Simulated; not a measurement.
# Simulated STM of Pt(110)-(1x3)-Fe surface alloy, part 2 of 3

Aim: Tersoff-Hamann images and vacuum spectra of Pt(110)-(1x3)-Fe surface alloy.

Plane-wave DFT, PBE, built-in PAW (the session's first sound run).

So far, work function, upper face (eV): step 2 (relaxing the slab) 4.83.

**3. Band densities for the images**

This step: plane-wave DFT, PBE, built-in PAW; Tersoff-Hamann images.

In the Tersoff-Hamann model the current follows the density of the states between the Fermi level and the bias, at the tip's place. That density is a faint tail, so the mesh is dense, empty bands are added and converged tightly, and narrow windows give the spectrum.

Input file input.yaml:

```yaml
crystal:
  lattice:
    - [11.76, 0.0, 0.0]
    - [0.0, 2.7718585823, 0.0]
    - [0.0, 0.0, 22.8437171645]
  atoms:
    - { symbol: Pt, position: [1.7e-09, 0.0, 0.3720935581] }
    - { symbol: Pt, position: [0.3333333317, 0.0, 0.3720935581] }
    - { symbol: Pt, position: [0.6666666667, 0.0, 0.3720935581] }
    - { symbol: Pt, position: [0.1666666667, 0.5, 0.4327636006] }
    - { symbol: Pt, position: [0.5000000017, 0.5, 0.4327636006] }
    - { symbol: Pt, position: [0.8333333317, 0.5, 0.4327636006] }
    - { symbol: Pt, position: [-0.0006780881, 0.0, 0.4944682341] }
    - { symbol: Pt, position: [0.3340114215, 0.0, 0.4944682341] }
    - { symbol: Pt, position: [0.6666666667, 0.0, 0.4967237612] }
    - { symbol: Pt, position: [0.1666666667, 0.5, 0.5618580704] }
    - { symbol: Pt, position: [0.5084208778, 0.5, 0.5656591971] }
    - { symbol: Pt, position: [0.8249124555, 0.5, 0.5656591971] }
    - { symbol: Pt, position: [-0.0031493488, 0.0, 0.6133798732] }
    - { symbol: Pt, position: [0.3364826821, 0.0, 0.6133798732] }
    - { symbol: Fe, position: [0.6666666667, 0.0, 0.6097941974], spin: 3.0 }
magnetization:
  spin_polarized: true
kpoints:
  mp_grid: { grid: [6, 22, 1] }
hamiltonian:
  xc: pbe
scf:
  occupations: { method: fermi_dirac, width: 0.05 }
  convergence: { dr2_threshold: 1.0e-09 }
  n_extra_bands: 30
efield:
  axis: 3
  dipole_correction: true
  ramp_position: 0.97
  ramp_width: 0.06
output:
  band_densities:
    - { e_range: [-0.1, 0] }
    - { e_range: [-0.5, 0] }
    - { e_range: [-1.0, 0] }
    - { e_range: [0, 0.1] }
    - { e_range: [0, 0.5] }
    - { e_range: [0, 1.0] }
    - { e_range: [-2.0, -1.8] }
    - { e_range: [-1.8, -1.6] }
    - { e_range: [-1.6, -1.4] }
    - { e_range: [-1.4, -1.2] }
    - { e_range: [-1.2, -1.0] }
    - { e_range: [-1.0, -0.8] }
    - { e_range: [-0.8, -0.6] }
    - { e_range: [-0.6, -0.4] }
    - { e_range: [-0.4, -0.2] }
    - { e_range: [-0.2, 0.0] }
    - { e_range: [0.0, 0.2] }
    - { e_range: [0.2, 0.4] }
    - { e_range: [0.4, 0.6] }
    - { e_range: [0.6, 0.8] }
    - { e_range: [0.8, 1.0] }
    - { e_range: [1.0, 1.2] }
    - { e_range: [1.2, 1.4] }
    - { e_range: [1.4, 1.6] }
    - { e_range: [1.6, 1.8] }
    - { e_range: [1.8, 2.0] }
  band_residual_tolerance: 0.0001
  dos: { projected: true, e_range: [-5, 4] }
  write_potential: true
  write_density: true
  volumetric_format: npy
```

On the command line:

```console
$ dft run input.yaml --threads 4 --pin off --max-ram 12288MiB --backend cpu --events-out ev --progress --plain --runs-dir out
```

Numbers of over 12 decimals in the logs are rounded to 6 here.

The program printed:

```text
[...]
Crystal: 15 atoms, lattice volume = 744.638 Å³
Basis set: ecut = 420 eV, 14599 PW (Γ)
Bands: 164, of which v1, the nominal top of the filled ones, is band 134 counted from 1 (133 counted from 0)
Symmetry: 4 space group operations
k-points: 48 of 132
[...]
Starting moments: Σ|m| = 3 μB on 1 of 15 sites
[...]
SCF iter   1: F=—  HF=-179799.912134 eV  |F-HF|=—  |Δ(HF+E_count)|=         —  Δρ=2.70e-2 (↑2.64e-2 ↓2.70e-2)  dr2=2.46e1  dr2_m=3.09e-1  M=3.599 μB ∫|m|=3.842 μB  β_m=1.00  ethr=3.10e-3  p=0.000 e·Å  D=1.70e-6 V/Å  ΔV_dip=-0.00 eV  dr2_dipole=2.25e-4  V_vac-E_F(+/−)=4.78/4.78 eV  ⟨swp⟩=8.1  Hψ=66251  notcnv=0  defer=488
[...]
SCF iter  25: F=-179795.679163 eV  HF=-179795.679163 eV  |F-HF|=1.08e-9  |Δ(HF+E_count)|=  1.16e-10  Δρ=1.82e-7 (↑5.76e-8 ↓1.82e-7)  dr2=8.60e-10  dr2_m=4.19e-11  M=4.887 μB ∫|m|=5.164 μB  ethr=1.00e-12  p=0.089 e·Å  D=2.17e-2 V/Å  ΔV_dip=-0.50 eV  dr2_dipole=5.78e-11  V_vac-E_F(+/−)=4.81/5.31 eV  ⟨swp⟩=20.0  Hψ=62117  notcnv=0
SCF 1 converged in 25 iterations: F = -179795.679163 eV  dr2 = 8.60e-10
[...]
solved again in the potential of the output density, not every published eigenvalue holds within its bar: in spin ↑, 193 eigenvalues moved, the lowest at band 14; the one that moved furthest (k=47, band 14), published at -85.987 eV, moved by -0.00024 eV, against a bar of 0.00012 eV; in spin ↓, 278 eigenvalues moved, the lowest at band 14; the one that moved furthest (k=11, band 14), published at -82.325 eV, moved by  [...]
[...]
NSCF: frozen V_eff on 6 k-points
efield: sawtooth ramp at fractional position 0.9700 (kept from the solve that this one continues, or follows in the run), width 0.0600; the density the first Hamiltonian is built on has a dipole p = 0.089 e·Å; the dipole correction subtracts the counter field D = 2.17e-2 V/Å, which shifts the + side's vacuum level by -0.50 eV against the − side's; the planar-averaged density in the ramp window peaks in size at 4.0e-6 e/Å³
SCF converged after 25 iterations
Magnetization: 4.8871 μB (136.4436 up, 131.5564 down)
Absolute magnetization: 5.1657 μB (∫|ρ↑−ρ↓|, with the PAW one-centre terms)
[...]
Per-site moments (μB) at R_I (Å): [(0.057168, 1.143392), (0.057168, 1.143392), (0.055205, 1.143392), (-0.026440, 1.143392), (0.060392, 1.143392), (0.060392, 1.143392), (0.067497, 1.120572), (0.067497, 1.120572), (0.209081, 1.065466), (0.042232, 1.114068), (0.264305, 1.043592), (0.264305, 1.043592), (0.129997, 1.106670), (0.129997, 1.106670), (3.201168, 1.043592)]
Free energy (F): -179795.679163 eV
[...]
Internal energy: -179795.446386 eV  (E = F + TS)
E sigma→0 (E₀):  -179795.562774 eV
Entropy (-TS):   -0.232777 eV (-15.518 meV/atom)
Fermi energy:    3.345786 eV
Dipole field:    D = 0.021711 V/Å  (p = 0.089345 e·Å, saw-weighted, corrected)
Work function:   Φ+ = 4.8139 eV   Φ− = 5.3099 eV
[...]
--- Band table (eV; the first three rows and the last of 96) ---
  k-point 0 ↑: bands = [... 130 lower, 2.7831, 2.8538, 2.9661, 3.0775, 3.1637, 3.2058, 3.2454, 3.2784, ... 26 higher]
  k-point 1 ↑: bands = [... 130 lower, 2.7069, 2.8802, 2.8874, 2.9891, 3.1104, 3.1666, 3.1747, 3.2496, ... 26 higher]
  k-point 2 ↑: bands = [... 130 lower, 2.6805, 2.7996, 2.8250, 2.8743, 3.0559, 3.1235, 3.1523, 3.1840, ... 26 higher]
  k-point 47 ↓: bands = [... 130 lower, 3.7066, 3.9624, 4.0453, 4.0849, 4.3667, 4.6102, 4.9811, 5.4050, ... 26 higher]
--- Band densities, each state counted as filled ---
  window                                       electrons  max residual (eV)  cut levels
  e_range: [-0.1, 0]                 1.325758 + 1.477273             2.1e-6           0
  e_range: [-0.5, 0]                 6.439394 + 6.439394             2.4e-6           0
  e_range: [-1, 0]                 13.007576 + 12.030303             2.4e-6           0
  e_range: [0, 0.1]                  1.545455 + 1.484848             7.5e-6           0
  e_range: [0, 0.5]                  4.090909 + 5.174242             9.7e-6           0
  e_range: [0, 1]                    5.219697 + 9.045455             4.8e-5           0
  e_range: [-2, -1.8]                2.401515 + 2.553030             1.9e-6           0
  e_range: [-1.8, -1.6]              2.818182 + 2.280303             1.4e-6           0
  e_range: [-1.6, -1.4]              2.825758 + 2.643939             1.8e-6           0
  e_range: [-1.4, -1.2]              2.318182 + 2.348485             1.7e-6           0
  e_range: [-1.2, -1]                2.280303 + 2.530303             1.7e-6           0
  e_range: [-1, -0.8]                2.068182 + 1.825758             1.9e-6           0
  e_range: [-0.8, -0.6]              2.803030 + 2.590909             1.6e-6           0
  e_range: [-0.6, -0.4]              2.848485 + 2.386364             1.7e-6           0
  e_range: [-0.4, -0.2]              2.492424 + 2.484848             2.1e-6           0
  e_range: [-0.2, 0]                 2.795455 + 2.742424             2.4e-6           0
  e_range: [0, 0.2]                  2.757576 + 3.242424             7.9e-6           0
  e_range: [0.2, 0.4]                1.037879 + 1.348485             9.7e-6           0
  e_range: [0.4, 0.6]                0.553030 + 1.424242             4.0e-5           0
  e_range: [0.6, 0.8]                0.386364 + 1.787879             4.8e-5           0
  e_range: [0.8, 1]                  0.484848 + 1.242424             4.0e-5           0
  e_range: [1, 1.2]                  0.371212 + 0.750000             5.0e-5           0
  e_range: [1.2, 1.4]                0.545455 + 0.613636             4.4e-5           0
  e_range: [1.4, 1.6]                0.469697 + 0.613636             3.5e-5           0
  e_range: [1.6, 1.8]                0.583333 + 0.515152             4.5e-5           0
  e_range: [1.8, 2]                  0.560606 + 0.507576             3.6e-5           0
```

It took 23 min on 4 threads of Arm Neoverse V1, shared host; peak memory 11 GiB; 90 min of CPU time.

Reading the cycles: dr2 is the Hartree energy of the density residual (eV), the measure of convergence; HF is the Harris–Foulkes estimate of the energy, which meets the free energy F at convergence.

This step gave:

* energy at zero smearing: -179795.5628 eV
* total moment: 4.887 μB
* work function, upper face: 4.814 eV
* work function, lower face: 5.310 eV
* dipole along the normal: 0.08935 e·Å
* decay constant at -0.1 V: 1.153 Å⁻¹
* decay constant at -0.5 V: 1.172 Å⁻¹
* decay constant at -1 V: 1.202 Å⁻¹
* decay constant at +0.1 V: 1.148 Å⁻¹
* decay constant at +0.5 V: 1.151 Å⁻¹
* decay constant at +1 V: 1.130 Å⁻¹
* step between the vacuum levels: -0.4960 eV

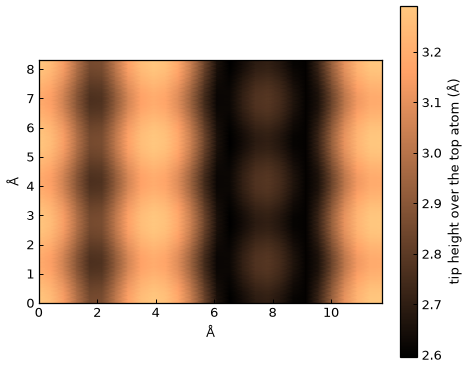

Tip height over the top atom over a1 and a2. Constant current at the density 6.795e-05 e/Å^3, sample bias +0.1 V, tip polarisation 0.4 along the up spin. The cell is repeated, with its origin at the lower left corner.

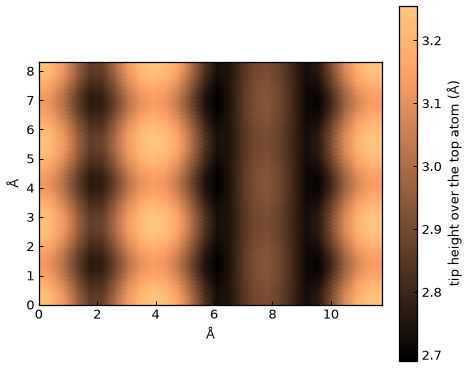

Tip height over the top atom over a1 and a2. Constant current at the density 1.877e-04 e/Å^3, sample bias +0.5 V, tip polarisation 0.4 along the up spin. The cell is repeated, with its origin at the lower left corner.

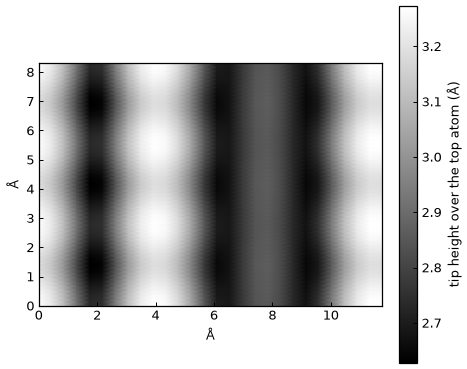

Tip height over the top atom over a1 and a2. Constant current at the density 1.590e-04 e/Å^3, sample bias -0.5 V. The cell is repeated, with its origin at the lower left corner.

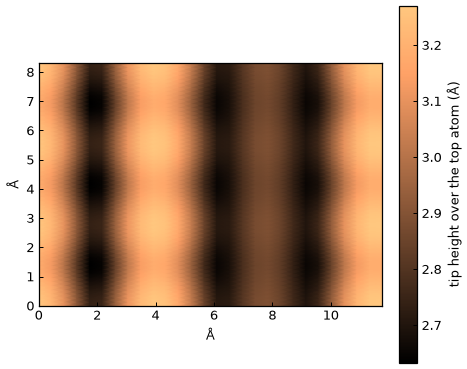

Tip height over the top atom over a1 and a2. Constant current at the density 1.746e-04 e/Å^3, sample bias -0.5 V, tip polarisation 0.4 along the up spin. The cell is repeated, with its origin at the lower left corner.

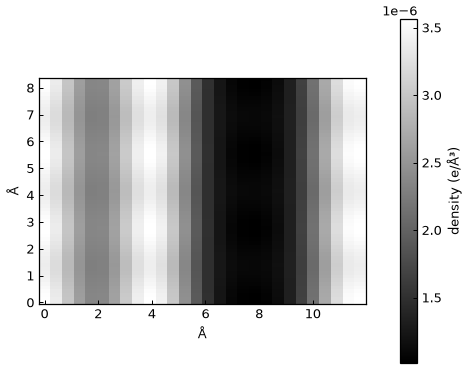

Density over a1 and a2. Constant height 4.5 Å over the top atom, sample bias +0.1 V. The cell is repeated, with its origin at the lower left corner.

Local density of states 4 A over the top atom against energy, zero at the Fermi level; values in e/(Å³ eV):

| energy (eV) | mean over the cell | over Fe (atom 15) | over Pt (atom 13) |
| --- | --- | --- | --- |
| -1.90 | 7.7e-6 | 8.3e-6 | 9.6e-6 |
| -1.70 | 9.5e-6 | 1.1e-5 | 1.2e-5 |
| -1.50 | 8.4e-6 | 6.2e-6 | 1.2e-5 |
| -1.30 | 8.1e-6 | 1.1e-5 | 9.1e-6 |
| -1.10 | 9.3e-6 | 8.1e-6 | 1.4e-5 |
| -0.90 | 8.3e-6 | 7.2e-6 | 1.3e-5 |
| -0.70 | 1.1e-5 | 9.5e-6 | 1.4e-5 |
| -0.50 | 1.3e-5 | 1.0e-5 | 1.7e-5 |
| -0.30 | 1.8e-5 | 2.2e-5 | 2.4e-5 |
| -0.10 | 5.4e-5 | 2.8e-5 | 9.2e-5 |
| -0.05 | 6.4e-5 | 2.7e-5 | 1.1e-4 |
| 0.05 | 7.3e-5 | 3.3e-5 | 1.2e-4 |
| 0.10 | 6.3e-5 | 3.3e-5 | 1.0e-4 |
| 0.30 | 2.5e-5 | 1.5e-5 | 3.9e-5 |
| 0.50 | 5.7e-5 | 1.3e-4 | 3.9e-5 |
| 0.70 | 3.3e-5 | 7.9e-5 | 2.1e-5 |
| 0.90 | 2.7e-5 | 4.1e-5 | 2.8e-5 |
| 1.10 | 1.8e-5 | 2.7e-5 | 2.0e-5 |
| 1.30 | 2.3e-5 | 3.4e-5 | 2.5e-5 |
| 1.50 | 6.9e-5 | 1.3e-4 | 5.5e-5 |
| 1.70 | 1.5e-4 | 2.3e-4 | 1.3e-4 |
| 1.90 | 1.7e-4 | 2.3e-4 | 1.8e-4 |

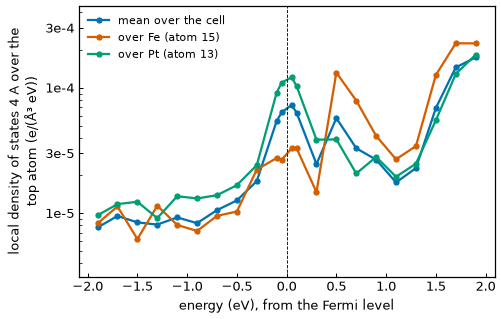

Local density of states 4 A over the top atom, plotted against energy.

Table of spin polarisation of the vacuum states at 4 A by energy, zero at the Fermi level:

```csv
energy (eV),mean over the cell,over Fe (atom 15),over Pt (atom 13)
-1.90,0.131,0.723,-0.0901
-1.70,0.379,0.789,0.199
-1.50,-0.0513,0.461,-0.152
-1.30,0.180,0.537,0.106
-1.10,-0.0409,0.173,-0.0383
-0.90,0.161,0.386,0.163
-0.70,0.327,0.662,0.255
-0.50,0.204,0.576,0.132
-0.30,0.481,0.656,0.419
-0.10,0.229,0.307,0.207
-0.05,-0.0255,0.229,-0.0691
0.05,-0.0685,0.171,-0.103
0.10,-0.155,0.270,-0.219
0.30,0.0722,0.687,-0.0810
0.50,-0.590,-0.787,-0.254
0.70,-0.622,-0.776,-0.343
0.90,0.0369,0.00660,0.102
1.10,-0.325,-0.307,-0.372
1.30,0.259,0.358,0.184
1.50,0.504,0.647,0.321
1.70,0.0834,0.304,-0.0743
1.90,0.122,0.301,0.0617
```

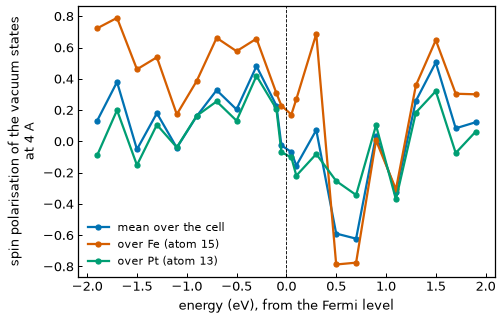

Spin polarisation of the vacuum states at 4 A against energy.

States from -0.5 to 0 eV. Planar mean of the window's density against height over the top atom:

| height over the top atom (Å) | planar mean of the window's density (e/Å³) |
| --- | --- |
| 1.50 | 0.00479 |
| 1.75 | 0.00275 |
| 2.00 | 0.00155 |
| 2.25 | 8.8e-4 |
| 2.50 | 5.0e-4 |
| 2.75 | 2.8e-4 |
| 3.00 | 1.6e-4 |
| 3.25 | 8.9e-5 |
| 3.50 | 5.0e-5 |
| 3.75 | 2.8e-5 |
| 4.00 | 1.6e-5 |
| 4.25 | 8.7e-6 |
| 4.50 | 4.8e-6 |
| 4.75 | 2.7e-6 |
| 5.00 | 1.5e-6 |
| 5.25 | 8.1e-7 |
| 5.50 | 4.5e-7 |
| 5.75 | 2.5e-7 |
| 6.00 | 1.4e-7 |
| 6.25 | 7.6e-8 |
| 6.50 | 4.2e-8 |
| 6.75 | 2.3e-8 |
| 7.00 | 1.3e-8 |

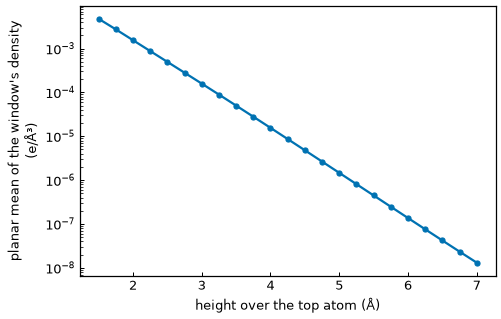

Planar mean of the window's density against height over the top atom.

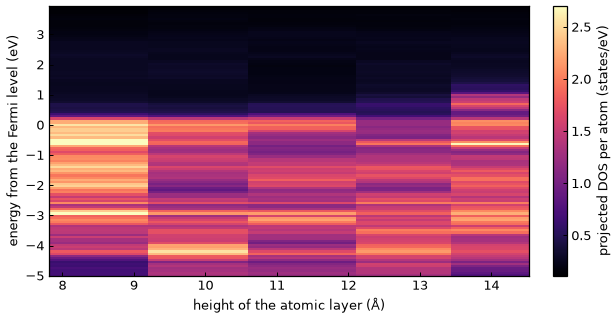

Projected DOS per atom over height of the atomic layer and energy from the Fermi level. Layers: Pt3 Pt3 Pt3 Pt3 FePt2 from below.

Site moment by atom:

```
atom  site moment (μB)
 Pt1              0.06
 Pt2              0.06
 Pt3              0.06
 Pt4             -0.03
 Pt5              0.06
 Pt6              0.06
 Pt7              0.07
 Pt8              0.07
 Pt9              0.21
Pt10              0.04
Pt11              0.26
Pt12              0.26
Pt13              0.13
Pt14              0.13
Fe15              3.20
```

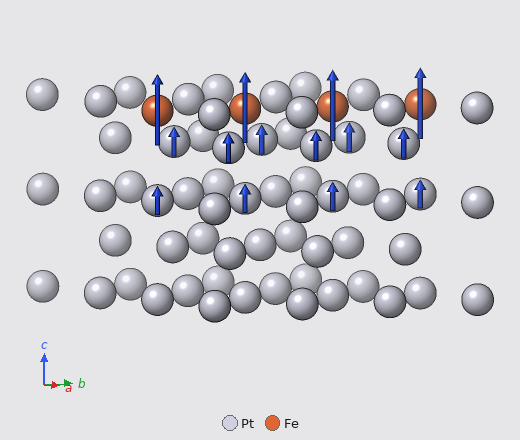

Site moment as arrows, the longest 3.20 μB. Up and down stand for the sign. Arrows give size and sign along the axis of quantisation, drawn up and down the page. Each arrow also spans its atom, so small moments look longer than they are. 1×3×1 cells are drawn. Some periodic images of atoms are drawn too.

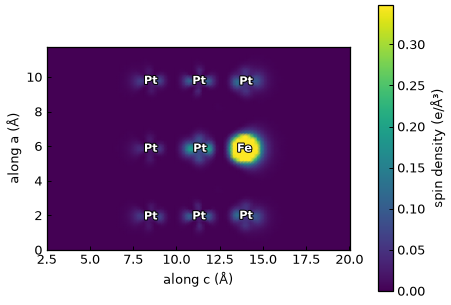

Spin density in the ca plane at fractional y = 0.000, with atoms of Pt and Fe within 0.2 Å of it. The map starts off the cell's origin, so that atoms lie inside it. The far vacuum is left out of the map.

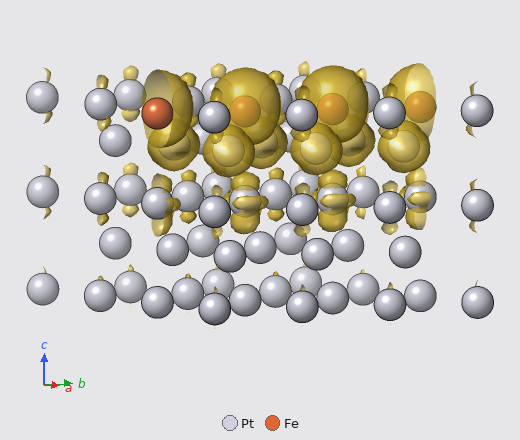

Surface of spin density = 0.064 e/Å³, which holds about 70 % of the integral of its size. 1×3×1 cells are drawn.

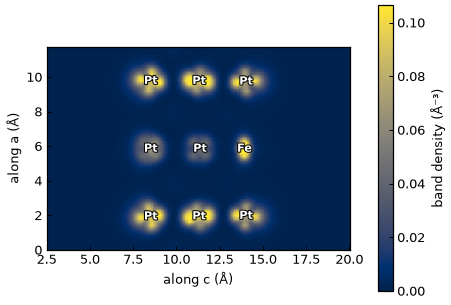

Band density in the ca plane at fractional y = 0.000, with atoms of Pt and Fe within 0.2 Å of it. The map starts off the cell's origin, so that atoms lie inside it. The far vacuum is left out of the map.

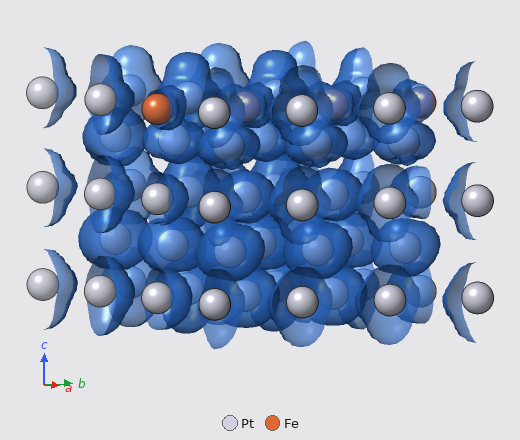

Surface of band density = 0.017 Å⁻³, which holds about 70 % of the integral of its size. 1×3×1 cells are drawn.

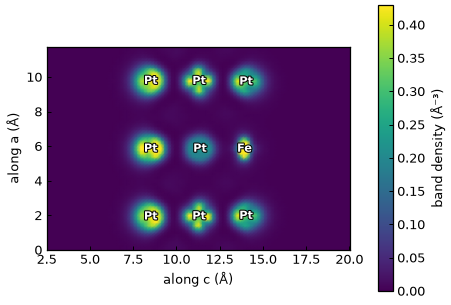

Band density in the ca plane at fractional y = 0.000, with atoms of Pt and Fe within 0.2 Å of it. The map starts off the cell's origin, so that atoms lie inside it. The far vacuum is left out of the map.

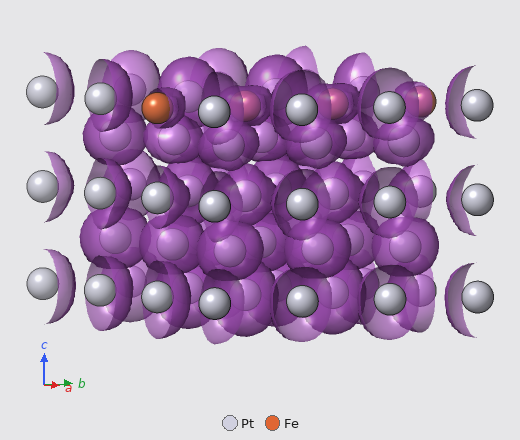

Surface of band density = 0.077 Å⁻³, which holds about 70 % of the integral of its size. 1×3×1 cells are drawn.

By hand: a state at energy E under a flat barrier decays with κ = 0.512 √(barrier in eV) Å⁻¹. For the window at +0.1 V the mean barrier is 4.81 − (+0.05) = 4.76 eV, so κ = 1.12 Å⁻¹ for states at the zone centre; the fit gives 1.15 Å⁻¹. It is larger, as for states with momentum along the surface, which decay faster.

Over the biases and setpoints the corrugation runs from 0.30 to 0.81 Å.

(Continued in part 3 of 3.)

[Logs are printed without paths, hosts, clocks, repeated set-up lines and the standing remarks that a program may print on its own settings, such as how far it seeks lower states.]

[Hosts, paths, dates, database ids (printed as entryN), source tags and the programs' standing remarks are cut or masked in the printed files.]
